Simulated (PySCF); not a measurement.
C3H13NSiZr ((Me)3Zr-NH-SiH3)

Input

```
{"job": {"kind": "uv", "xc": "wB97X-D", "basis": "def2-SVPD", "ip": false, "nstates": 10}, "charge": 0, "multiplicity": 1}
Zr    -0.379633    -0.309019    -0.136722
C      1.312994    -1.226149    -1.245179
C     -2.292797    -1.012166    -1.021660
C     -0.229930    -1.026905     1.960111
N     -0.197892     1.723146    -0.185976
Si     1.236291     2.522858     0.394603
H      2.216540    -1.296983    -0.611834
H      1.592717    -0.666271    -2.155335
H      1.046087    -2.254467    -1.555552
H     -2.422906    -0.663187    -2.063044
H     -3.171099    -0.667505    -0.444443
H     -2.330919    -2.117574    -1.042442
H     -0.753440    -1.996077     2.069452
H      0.828709    -1.193962     2.232960
H     -0.654196    -0.332040     2.706072
H     -0.924782     2.332322    -0.563612
H      1.978374     3.264138    -0.674223
H      0.963814     3.484991     1.509165
H      2.119307     1.428320     0.912239
```

Command:

```sh
OMP_NUM_THREADS=1 python probes_run.py task.json out
```

Geometry: PBE0-D3(BJ)/def2-SVP; core potentials replace the inner electrons of Zr.

Level of theory: PySCF 2.14.0, wB97X-D/def2-SVPD, SCF density, gas phase, scalar-relativistic core potentials on the heavy atoms.

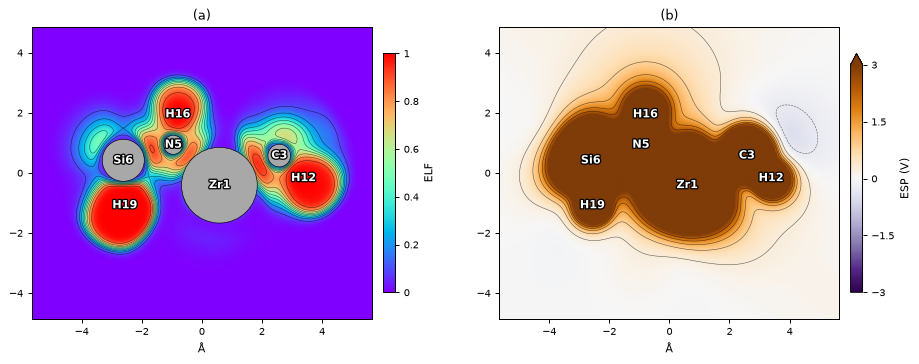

Figure 1. (a) electron localisation function; (b) molecular electrostatic potential on the plane of atoms C3, Zr1 and N5. Grey discs cover the atomic cores in the ELF map.

### What does the map show?

- The section cuts through Zr, C, N, Si and H sites.
- Si–N (1.74 Å): the ELF peaks at about 0.90 between the atoms; a polar covalent bond.
- Zr–N (2.04 Å): the ELF peaks at about 0.90 in the valence shell of N, 0.6 Å from its nucleus, and drops to about 0.25 between the two atoms.
- C–Zr (2.22 Å): the ELF peaks at about 0.95 in the valence shell of C, 0.7 Å from its nucleus, and is about 0.50 at the midpoint.
- Zr–Si (3.30 Å): the ELF peaks at about 0.60 in the valence shell of Si, 1.1 Å from its nucleus, and is about 0.60 at the midpoint.
- N–H (1.02 Å): the ELF climbs to about 1 towards the hydrogen, as it does in any bond to H: an ordinary covalent bond to hydrogen.
- In this plane, outside the dense part of the molecule, the potential is most negative (−0.5 V) near C3.

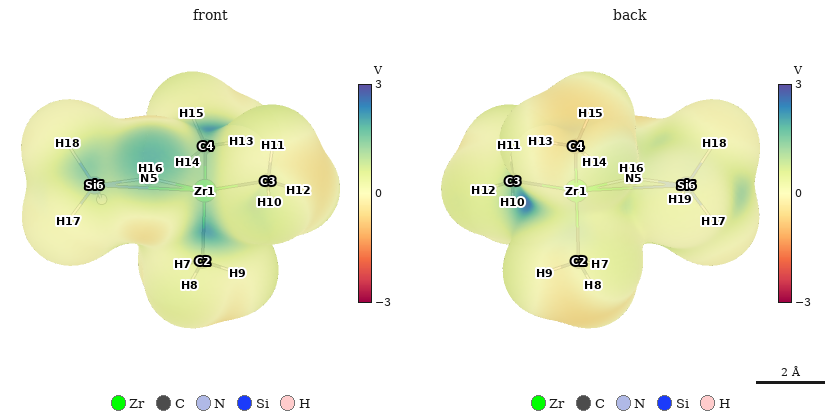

Figure 2. The electrostatic potential painted on the density surface at 0.002 e/bohr³, seen from the front and from behind; the colour scale runs from red (negative) to blue (positive).

### Which sites attract a positive test charge, and which a negative one?

A positive charge is drawn to the negative regions and a negative charge to the positive ones. The most negative region (about −0.6 V) lies over C2 and C4, the most positive (about +2.1 V) over Zr1.

The TDDFT wB97X-D/def2-SVPD run behind this (19 atoms in its input) needed 81 s of wall time on one thread of Arm Neoverse V1, with a peak memory of 1.3 GiB. The host was shared, so the time is rough.
